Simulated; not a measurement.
**1T-ZrS2 monolayer in a perpendicular field**

What dipole does a perpendicular field induce in the 1T-ZrS2 monolayer, and does the gap follow? A positive field points along +c.

Calculated with an electronic-structure code; plane-wave DFT, r2SCAN-D4, built-in PAW.

## Step 1: Set-up

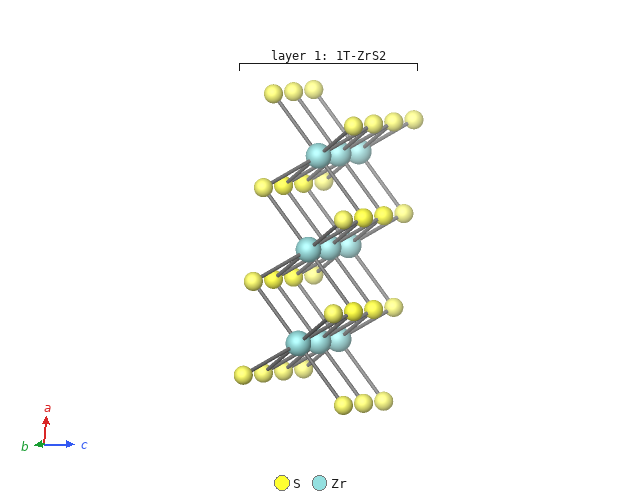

Start, viewed from the side, with the c axis across the page; sulfur yellow, zirconium light teal. 2×2×1 cells are drawn. Some periodic images of atoms are drawn too.

The cell holds 3 atoms: 2 S and 1 Zr. Its edges and angles: a = 3.680 Å, b = 3.680 Å, c = 21.151 Å, α = 90.0°, β = 90.0°, γ = 120.0°. Vacuum lies along c.

## Step 2: Relaxation

The starting cell is a guess, so the in-plane lattice and the atoms are relaxed first, with the slab cut off from its images along the normal. The program lengthens the vector along the normal by itself, so c and the volume that it reports differ from the typed ones.

File input.yaml:

```yaml
crystal:
  lattice:
    - [3.68, 0.0, 0.0]
    - [-1.84, 3.1869734859, 0.0]
    - [0.0, 0.0, 21.1508041302]
  atoms:
    - { symbol: S, position: [0.6666666667, 0.3333333333, 0.4255157366] }
    - { symbol: Zr, position: [0.0, 0.0, 0.5] }
    - { symbol: S, position: [0.3333333333, 0.6666666667, 0.5744842634] }
  periodic: [true, true, false]
kpoints:
  mp_grid: { grid: [12, 12, 1] }
hamiltonian:
  xc: r2scan
  dispersion: d4
scf:
  occupations: { method: fermi_dirac, width: 0.05 }
  convergence: { dr2_threshold: 1.0e-09 }
relax:
  f_tol: 0.004
  max_steps: 90
  cell: {}
output:
  write_potential: true
  write_density: true
  volumetric_format: npy
```

The run is started by

```bash
dft run input.yaml --threads 4 --pin off --max-ram 6144MiB --backend cpu --events-out ev --progress --plain --runs-dir out
```

Numbers of over 12 decimals in the logs are rounded to 6 here.

The program printed:

```text
Warning: crystal.periodic: the lattice vector that does not repeat stood 0.000° off the slab's normal, 21.151 Å along it as the deck builds it. The run solves the slab on a vector along the normal, 30.102 Å long, with every atom where it was (on the deck's vector they left 18.00 Å outside them, and the widest stretch free of ions among them is 1.58 Å). A fractional position that the run reports is one of the run's ce [...]
Warning: relax.cell: scf.convergence.dr2_threshold = 1e-9 eV is looser than the 1.73466907393e-10 eV advised for a relaxation that steers and ends on the stress (1e-10 eV for each atom of the cell: 3, times the square of relax.cell.stress_2d_tol = 0.05 N/m over 13.2 Å (the atoms' height at the walk's start and 5 Å past either face), 3.802e-2 GPa, over a crystal's default 0.05). What an SCF threshold leaves in a stress goes as its square root, and in the free energy as the threshold itself, and one threshold admits the most on a small cell: [figures from the program's tests cut] Set scf.convergence.dr2_threshold to 1.73466907393e-10 eV or tighter. [rest of the remark cut]
crystal.periodic: the lattice vector that does not repeat stood 0.000° off the slab's normal, 21.151 Å along it as the deck builds it. The run solves the slab on a vector along the normal, 30.102 Å long, with every atom where it was (on the deck's vector they left 18.00 Å outside them, and the widest stretch free of ions among them is 1.58 Å). A fractional position that the run reports is one of the run's cell, which [...]
Engine: dft, aarch64-unknown-linux-gnu
Pseudopotentials: kind: paw
Pseudopotential: S, paw, valence charge 6, recommended cutoff 500 eV (meta_gga), S.paw
Pseudopotential: Zr, paw, valence charge 12, recommended cutoff 500 eV (meta_gga), Zr.paw
Functional definition: r2SCAN
  parameter k0 = 0.174
  parameter k1 = 0.065
  parameter a1 = 4.9479
  exchange = r2scan_x(k0 = k0, k1 = k1, a1 = a1)
  correlation = r2scan_c
Crystal: 3 atoms, lattice volume = 353.034 Å³
Basis set: ecut = 500 eV, 9013 PW (Γ), exchange–correlation on 108×108×900 points (64 copies of the dense FFT grid, shifted against one another)
Bands: 16, of which v1, the nominal top of the filled ones, is band 12 counted from 1 (11 counted from 0)
Symmetry: 12 space group operations
Space group: P-3m1 (ITA 164), of the structure as read, at distance tolerance 7.1e-5 Å
k-points: 19 of 144
Non-local potential: S, projectors of the file, l = 0: 2, l = 1: 2, l = 2: 2
Non-local potential: Zr, projectors of the file, l = 0: 3, l = 1: 2, l = 2: 2, l = 3: 2
PAW form: soft (Blöchl's): semilocal exchange-correlation on the pseudo side does not see the compensation charge
PAW frozen core: S, regenerated for the run's functional (the file was generated under x = pbe(κ = 0.804, μ = 0.219515), c = pbe(β = 0.066725))
PAW frozen core: Zr, regenerated for the run's functional (the file was generated under x = pbe(κ = 0.804, μ = 0.219515), c = pbe(β = 0.066725))
PAW one-centre angular grid: S, 302 points (default); XC on 160 Gauss nodes
PAW one-centre angular grid: Zr, 590 points (default); XC on 160 Gauss nodes
Initial density: superposition of atomic densities (neutral atoms: chi_scale 0, normalization atom), corrected by the library's trained network
Initial wavefunctions: pseudopotential atomic-orbital guess
Functional: x = r2scan, c = r2scan; τ floored in thin density (d = 2e-4 eV/Å³)
SCF iter   1: F=—  HF=-6011.967195 eV  |F-HF|=—  |Δ(HF+E_count)|=         —  Δρ=3.64e-3  dr2=1.32e-1  dr2_τ=3.05e-2  ethr=1.77e-3  ⟨swp⟩=11.4  Hψ=2618  notcnv=0
preconditioner: auto → none  [insulator: Δε(μ)=1.244 eV  Ē_g=8.052 eV  σ=0.050 eV  W_gap=1.00  n_scr=16 (ndim 8)  ℏωp=7.9 eV  f_vac=0.768  D(μ)=0.00/eV (n_scr^D=0)  ε∞_Penn≈2.0]
SCF iter   2: F=—  HF=-6012.009386 eV  |F-HF|=—  |Δ(HF+E_count)|=   4.22e-2  Δρ=4.17e-3  dr2=2.20e-1  dr2_τ=1.24e-2  ethr=5.52e-4  ⟨swp⟩=4.4  Hψ=891  notcnv=0
SCF iter   3: F=—  HF=-6011.970537 eV  |F-HF|=—  |Δ(HF+E_count)|=   3.88e-2  Δρ=1.28e-3  dr2=4.05e-3  dr2_τ=1.71e-4  ethr=5.52e-4  ⟨swp⟩=3.2  Hψ=610  notcnv=0
SCF iter   4: F=—  HF=-6011.971391 eV  |F-HF|=—  |Δ(HF+E_count)|=   8.54e-4  Δρ=2.68e-4  dr2=5.66e-4  dr2_τ=4.31e-5  ethr=1.69e-5  ⟨swp⟩=2.8  Hψ=566  notcnv=0
SCF iter   5: F=—  HF=-6011.971444 eV  |F-HF|=—  |Δ(HF+E_count)|=   5.30e-5  Δρ=6.16e-5  dr2=9.30e-6  dr2_τ=3.69e-7  ethr=2.36e-6  ⟨swp⟩=3.1  Hψ=532  notcnv=0
SCF iter   6: F=—  HF=-6011.971462 eV  |F-HF|=—  |Δ(HF+E_count)|=   1.81e-5  Δρ=1.72e-5  dr2=2.20e-6  dr2_τ=9.15e-8  ethr=3.87e-8  ⟨swp⟩=3.4  Hψ=687  notcnv=0
SCF iter   7: F=—  HF=-6011.971469 eV  |F-HF|=—  |Δ(HF+E_count)|=   7.23e-6  Δρ=6.28e-6  dr2=3.70e-7  dr2_τ=4.98e-9  ethr=9.15e-9  ⟨swp⟩=2.8  Hψ=501  notcnv=0
SCF iter   8: F=—  HF=-6011.971469 eV  |F-HF|=—  |Δ(HF+E_count)|=   2.10e-8  Δρ=8.81e-7  dr2=2.17e-9  dr2_τ=3.93e-10  ethr=1.54e-9  ⟨swp⟩=2.8  Hψ=569  notcnv=0
SCF iter   9: F=-6011.971469 eV  HF=-6011.971469 eV  |F-HF|=2.73e-12  |Δ(HF+E_count)|=   2.06e-9  Δρ=2.84e-7  dr2=3.01e-10  dr2_τ=2.10e-11  ethr=4.17e-12  ⟨swp⟩=12.8  Hψ=2627  notcnv=0
SCF 1 converged in 9 iterations: F = -6011.971469 eV  dr2 = 3.01e-10
  greatest PAW one-centre occupation: 0.988 electrons in one spin orbital (limit 2), on the Zr atom at site 1 (counted from 0), in its partial waves of l = 0
relax step   1: F+E_penalty+E_count = -6011.97146946 eV  Δ(F+E_penalty+E_count) = +0.000e0 eV  max|allowed force component| = 1.496e0 eV/Å  Δτ_max = 0.0000 Å  P = -2.891 N/m  Ω = 353.034 Å³  fix = [c, alpha, beta]  reactions: c +0.000 N/m  (9 SCF iters, accepted)
Crystal: 3 atoms, lattice volume = 351.581 Å³
Basis set: ecut = 500 eV, 8977 PW (Γ), exchange–correlation on 108×108×900 points (64 copies of the dense FFT grid, shifted against one another)
Initial density: handed on by an earlier stage of this run
Initial wavefunctions: those handed on with the density
iter 1 solved again at ethr=1.48e-3 eV; its pass at ethr=3.10e-3 eV (dr2=3.55e-1 eV) is discarded
SCF iter   1: F=—  HF=-6011.993258 eV  |F-HF|=—  |Δ(HF+E_count)|=         —  Δρ=5.31e-3  dr2=4.08e-1  dr2_τ=2.86e-1  ethr=1.48e-3  ⟨swp⟩=1.5  Hψ=3063  notcnv=0
preconditioner: auto → none  [insulator: Δε(μ)=1.586 eV  Ē_g=8.243 eV  σ=0.050 eV  W_gap=1.00  n_scr=16 (ndim 8)  ℏωp=7.9 eV  f_vac=0.782  D(μ)=0.00/eV (n_scr^D=0)  ε∞_Penn≈1.9]
SCF iter   2: F=—  HF=-6012.239612 eV  |F-HF|=—  |Δ(HF+E_count)|=   2.46e-1  Δρ=5.87e-3  dr2=4.76e-1  dr2_τ=1.99e-2  ethr=1.48e-3  ⟨swp⟩=4.4  Hψ=780  notcnv=0
[...]
Crystal: 3 atoms, lattice volume = 354.541 Å³
Basis set: ecut = 500 eV, 9049 PW (Γ), exchange–correlation on 108×108×900 points (64 copies of the dense FFT grid, shifted against one another)
iter 1 solved again at ethr=2.12e-4 eV; its pass at ethr=3.10e-3 eV (dr2=5.09e-2 eV) is discarded
SCF iter   1: F=—  HF=-6012.221227 eV  |F-HF|=—  |Δ(HF+E_count)|=         —  Δρ=1.84e-3  dr2=4.96e-2  dr2_τ=3.35e-2  ethr=2.12e-4  ⟨swp⟩=2.1  Hψ=2885  notcnv=0
preconditioner: auto → none  [insulator: Δε(μ)=1.637 eV  Ē_g=8.285 eV  σ=0.050 eV  W_gap=1.00  n_scr=16 (ndim 8)  ℏωp=7.9 eV  f_vac=0.776  D(μ)=0.00/eV (n_scr^D=0)  ε∞_Penn≈1.9]
SCF iter   2: F=—  HF=-6012.193486 eV  |F-HF|=—  |Δ(HF+E_count)|=   2.77e-2  Δρ=2.23e-3  dr2=6.73e-2  dr2_τ=2.92e-3  ethr=2.07e-4  ⟨swp⟩=3.8  Hψ=748  notcnv=0
SCF iter   3: F=—  HF=-6012.180004 eV  |F-HF|=—  |Δ(HF+E_count)|=   1.35e-2  Δρ=4.84e-4  dr2=1.17e-3  dr2_τ=2.10e-5  ethr=2.07e-4  ⟨swp⟩=2.5  Hψ=515  notcnv=0
SCF iter   4: F=—  HF=-6012.179803 eV  |F-HF|=—  |Δ(HF+E_count)|=   2.01e-4  Δρ=1.01e-4  dr2=2.41e-5  dr2_τ=4.10e-6  ethr=4.89e-6  ⟨swp⟩=3.7  Hψ=636  notcnv=0
SCF iter   5: F=—  HF=-6012.179823 eV  |F-HF|=—  |Δ(HF+E_count)|=   2.06e-5  Δρ=3.01e-5  dr2=4.88e-6  dr2_τ=4.73e-7  ethr=1.01e-7  ⟨swp⟩=3.3  Hψ=691  notcnv=0
SCF iter   6: F=—  HF=-6012.179823 eV  |F-HF|=—  |Δ(HF+E_count)|=   9.59e-8  Δρ=1.06e-5  dr2=2.43e-7  dr2_τ=4.21e-8  ethr=2.03e-8  ⟨swp⟩=2.9  Hψ=569  notcnv=0
SCF iter   7: F=—  HF=-6012.179832 eV  |F-HF|=—  |Δ(HF+E_count)|=   8.39e-6  Δρ=1.70e-6  dr2=2.28e-8  dr2_τ=2.93e-9  ethr=1.01e-9  ⟨swp⟩=3.7  Hψ=736  notcnv=0
SCF iter   8: F=—  HF=-6012.179832 eV  |F-HF|=—  |Δ(HF+E_count)|=   2.42e-9  Δρ=4.31e-7  dr2=1.03e-9  dr2_τ=4.47e-11  ethr=9.49e-11  ⟨swp⟩=3.0  Hψ=581  notcnv=0
SCF iter   9: F=-6012.179832 eV  HF=-6012.179832 eV  |F-HF|=4.55e-12  |Δ(HF+E_count)|=  8.91e-11  Δρ=8.11e-8  dr2=2.51e-11  dr2_τ=4.10e-12  ethr=4.17e-12  ⟨swp⟩=12.0  Hψ=2389  notcnv=0
SCF 3 converged in 9 iterations: F = -6012.179832 eV  dr2 = 2.51e-11
  greatest PAW one-centre occupation: 0.988 electrons in one spin orbital (limit 2), on the Zr atom at site 1 (counted from 0), in its partial waves of l = 1
relax step   3: F+E_penalty+E_count = -6012.17983165 eV  Δ(F+E_penalty+E_count) = -4.705e-2 eV  max|allowed force component| = 5.769e-2 eV/Å  Δτ_max = 0.0601 Å  P = -0.219 N/m  Ω = 354.541 Å³  energy of the carried Pulay correction = -7.050e-5 eV  fix = [c, alpha, beta]  reactions: c -0.000 N/m  (9 SCF iters, accepted)
[...]
relax step   4: F+E_penalty+E_count = -6012.18019074 eV  Δ(F+E_penalty+E_count) = -3.591e-4 eV  max|allowed force component| = 2.126e-3 eV/Å  Δτ_max = 0.0036 Å  P = -0.026 N/m  Ω = 354.072 Å³  energy of the carried Pulay correction = -4.859e-5 eV  fix = [c, alpha, beta]  reactions: c -0.000 N/m  (7 SCF iters, accepted)
Initial wavefunctions: pseudopotential atomic-orbital guess (no wavefunctions were taken with the density)
iter 1 solved again at ethr=6.05e-8 eV; its pass at ethr=3.10e-3 eV (dr2=1.45e-5 eV) is discarded
SCF iter   1: F=—  HF=-6012.180216 eV  |F-HF|=—  |Δ(HF+E_count)|=         —  Δρ=3.09e-6  dr2=3.43e-9  dr2_τ=2.17e-8  ethr=6.05e-8  ⟨swp⟩=6.1  Hψ=4284  notcnv=0
preconditioner: auto → none  [insulator: Δε(μ)=1.568 eV  Ē_g=8.243 eV  σ=0.050 eV  W_gap=1.00  n_scr=16 (ndim 8)  ℏωp=7.9 eV  f_vac=0.776  D(μ)=0.00/eV (n_scr^D=0)  ε∞_Penn≈1.9]
SCF iter   2: F=—  HF=-6012.180237 eV  |F-HF|=—  |Δ(HF+E_count)|=   2.16e-5  Δρ=1.69e-6  dr2=3.08e-9  dr2_τ=1.96e-9  ethr=1.43e-11  ⟨swp⟩=5.9  Hψ=1156  notcnv=0
SCF iter   3: F=—  HF=-6012.180240 eV  |F-HF|=—  |Δ(HF+E_count)|=   2.54e-6  Δρ=1.02e-6  dr2=1.44e-9  dr2_τ=5.15e-10  ethr=1.28e-11  ⟨swp⟩=3.7  Hψ=673  notcnv=0
SCF iter   4: F=-6012.180241 eV  HF=-6012.180241 eV  |F-HF|=2.88e-8  |Δ(HF+E_count)|=   1.55e-6  Δρ=1.96e-7  dr2=5.51e-11  dr2_τ=3.95e-11  ethr=4.17e-12  ⟨swp⟩=17.2  Hψ=2887  notcnv=0
SCF 5 converged in 4 iterations: F = -6012.180241 eV  dr2 = 5.51e-11
relax step   5: F+E_penalty+E_count = -6012.18024146 eV  Δ(F+E_penalty+E_count) = -5.072e-5 eV  max|allowed force component| = 2.124e-3 eV/Å  Δτ_max = 0.0000 Å  P = -0.026 N/m  Ω = 354.072 Å³  fix = [c, alpha, beta]  reactions: c -0.000 N/m  stress off target by 2.62e-2 N/m on what of the cell is left free  SCF on the basis re-selected at this cell (its energy is not comparable with the rows above)  (4 SCF iters)
basis re-selected at this cell: Δ(F+E_penalty+E_count) = -5.072e-5 eV, ΔP = -0.001 N/m vs the last step (what re-selecting the basis moved, of the pressure what is left beyond the Pulay correction that the steps carried, after the strain that the cell walked since its last selection, with what the two solves' SCF thresholds leave and, on support functions, any second-order correction that the steps lacked; it is no m [...]
WARN: The output density's exchange-correlation potential varies sharply where the density is thin. Do not read a vacuum level from v_tot or v_xc, or from such a field of the output density. On a cell that repeats whose density bears no net charge and no dipole along the vacuum's axis use v_es (v_loc + v_h of the components); under efield.dipole_correction with no amplitude use v_es + v_field, which holds any externa [...]
SCF converged after 4 iterations
Free energy (F): -6012.180241 eV
Harris-Foulkes:  -6012.180241 eV  (|F-HF|=2.88e-8)
Internal energy: -6012.180241 eV  (E = F + TS)
E sigma→0 (E₀):  -6012.180241 eV
Entropy (-TS):   -0.000000 eV (-0.000 meV/atom)
Fermi energy:    -6.043255 eV
--- Per-component energies (eV) ---
  E_band       = -505.055982
  E_kinetic    = 545.073383
  E_local      = -28438.495235  (includes V_loc(G=0)·N_el)
  E_nonlocal   = 133.450214
  E_hartree    = 13862.136058
  E_xc         = -340.035787
  E_vxc        = -401.175119  (∫ρ·V_xc dr)
  E_paw        = -4188.966837  (= ΣΔE_a)
  E_vpaw       = -89.693398  (= ΣTr[D̂ρ^β])
  E_aug_tail   = 0.000011  (compensation charges beyond the density's cutoff)
  E_vtau       = 21.511337  (kinetic-family band-sum trace: ∫τ·v_τ [+ j·A + Jᵃ·Aᵃ] dr)
  E_ewald      = 12415.228597
  E_disp       = -0.186370  (pairwise vdW)
  E_core_change = -0.384275  (= ΣΔE_core)
  E_smearing   = -0.000000  (= −TS)
  E_closure    = 0.000000  (closes the sum)
  Σ components = -6012.180241   (vs F -6012.180241, Δ=0.00e0)
--- Forces (eV/Å), atoms counted from 1 ---
  atom   1  S      0.00000000     0.00000000     0.00212425
  atom   2  Zr     0.00000000    -0.00000000     0.00000000
  atom   3  S      0.00000000    -0.00000000    -0.00212425
  max |Σ_I F_I| component: 2.78e-17 eV/Å
--- 2D stress c σ (N/m, compression-positive) ---
       -0.026228      -0.000000      -0.000000
       -0.000000      -0.026228       0.000000
       -0.000000       0.000000      -0.000000
  P = ½ c Tr σ = -0.0262 N/m
--- Band table (eV; the first three rows and the last of 19) ---
  k-point 0: bands = [... 8 lower, -9.5388, -7.5706, -6.8040, -6.8040, -4.7721, -4.7721, -3.7079, -1.1443]
  k-point 1: bands = [... 8 lower, -9.4958, -7.4132, -7.2410, -6.9936, -4.6986, -4.5314, -3.6242, -1.4814]
  k-point 2: bands = [... 8 lower, -9.3888, -8.1571, -7.3539, -7.1593, -4.7242, -4.0391, -3.3946, -1.8662]
  k-point 18: bands = [... 8 lower, -9.8895, -8.5842, -8.5842, -8.3303, -4.0481, -3.2169, -3.2169, -1.1050]
  the weakly bound empty levels are not read free of the cell's end (no_gap_told)
--- Relaxed structure (4 steps of the walk, 4 accepted, 1 SCFs on fresh bases) ---
  F+E_penalty+E_count = -6012.18024146 eV   max|allowed force component| = 2.124e-3 eV/Å   (the final SCF, on the basis selected at the relaxed cell)
  cell:  # Å, volume = 354.0721 Å³
    - [3.685409, 0, 0]
    - [-1.842704, 3.191658, 0]
    - [0, 0, 30.101608]
  atoms:
    - { symbol: S, position: [0.666667, 0.333333, 0.303588] }
    - { symbol: Zr, position: [0, 0, 0.351323] }
    - { symbol: S, position: [0.333333, 0.666667, 0.399059] }
```

Elapsed: 31 s, on 4 threads of Arm Neoverse V2, shared host; peak memory 1.3 GiB.

The steps of the relaxation:

```
step  energy less that of the first step (eV)  largest force component (eV/Å)  volume (Å³)
   1                                   0.0000                          1.4957       353.03
   2                                  -0.1613                          0.7576       351.58
   3                                  -0.2084                          0.0577       354.54
   4                                  -0.2087                          0.0021       354.07
  5*                                  -0.2088                          0.0021       354.07
```

Relaxation steps marked * repeat the geometry before them on a plane-wave basis chosen anew for their cell, so energy and pressure can jump there.

The run keeps the 12 symmetry operations that it works with, so distortions that break them were not tested.

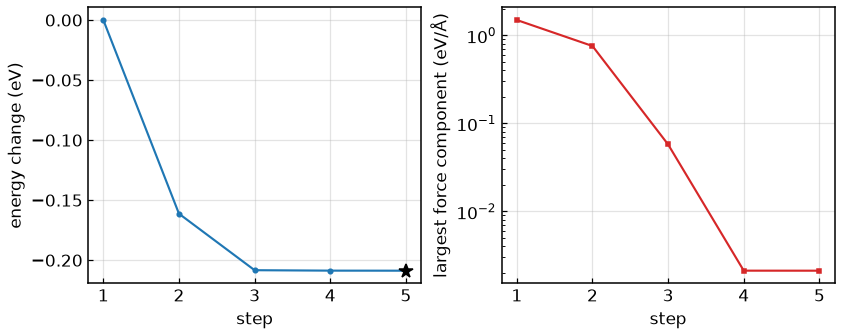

Energy and largest force along the relaxation. Stars mark steps on a basis chosen anew.

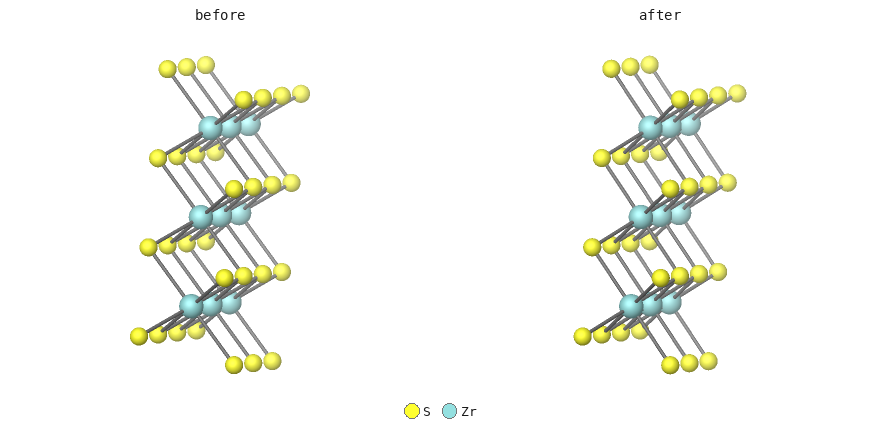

Before and after, at one scale.

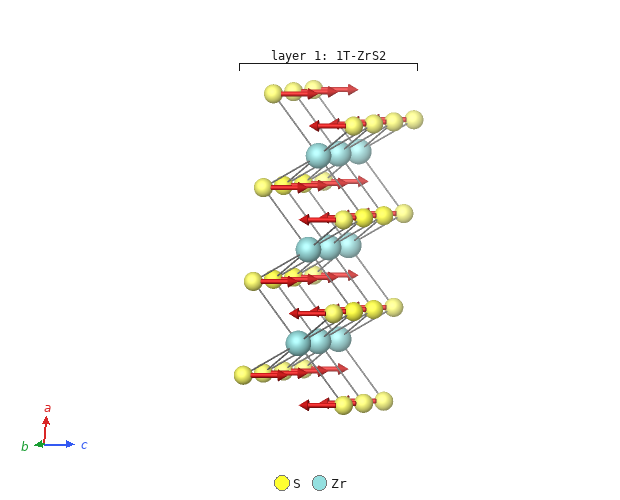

Displacements in the relaxation, exaggerated, measured against the changing cell; the longest in the cell stands for 0.14 Å. 2×2×1 cells are drawn. Some periodic images of atoms are drawn too.

```
cell as run  before  after  change
      a (Å)   3.680  3.685  +0.1 %
      b (Å)   3.680  3.685  +0.1 %
```

The atoms that moved most (Å, along periodic axes as changes of fractional coordinates times the final cell, across vacuum about the mean position):

```
atom     dx     dy      dz  length
  S3  0.000  0.000  -0.138   0.138
  S1  0.000  0.000   0.138   0.138
```

The relaxed structure:

```xyz
3
Lattice="3.6854 0.0000 0.0000 -1.8427 3.1917 0.0000 0.0000 0.0000 30.1016" Properties=species:S:1:pos:R:3
S     1.8427    1.0639    9.1385
Zr    0.0000    0.0000   10.5754
S     0.0000    2.1278   12.0123
```

The lattice constant a goes from 3.680 to 3.685 Å.

[end of part 1 of 3]

[Logs are printed without paths, hosts, clocks, repeated set-up lines and the standing remarks that a program may print on its own settings, such as how far it seeks lower states.]

[Hosts, paths, dates, database ids (printed as entryN), source tags and the programs' standing remarks are cut or masked in the printed files.]

[Maps of the electrostatic potential energy from the program leave out the sawtooth potential of an applied field or a dipole correction, so their vacuum need not be flat; planar profiles and work functions include it.]
